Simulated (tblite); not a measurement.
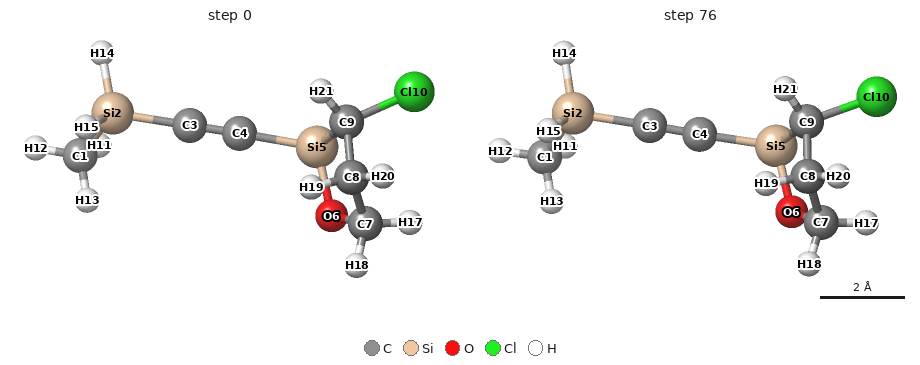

The structure of C$_{6}$H$_{11}$ClOSi$_{2}$ before (left) and after (right) a relaxation, at one scale.

The picture is a ball-and-stick view, seen at a tilt.

The calculation used GFN2-xTB geometry optimisation, gas phase in tblite 0.8.0. 

**Describe what moved and what it gained.**

The atom that moves furthest after the best rigid fit is an H atom (0.20 Å). By element the largest moves are H 0.20 Å, Cl 0.13 Å, C 0.11 Å, O 0.10 Å, Si 0.09 Å. Some distances before and after: O–Si 1.693 → 1.635 Å, H–Si 1.490 → 1.454 Å, C–Si 1.882 → 1.848 Å, C–Si 1.866 → 1.898 Å. Bond angles that change, for instance: Si–O–C 110.3° → 114.9°, C–Si–C 111.6° → 107.4°, H–Si–H 107.3° → 110.8°. Over 76 geometry steps the energy falls by 3.81 kcal/mol.

Time and hardware: the GFN2-xTB geometry optimisation behind this (21 atoms in its input) took 1.2 s on one thread of Intel Xeon Platinum 8488C, with a peak memory of 0.18 GiB. The host was shared with other jobs.
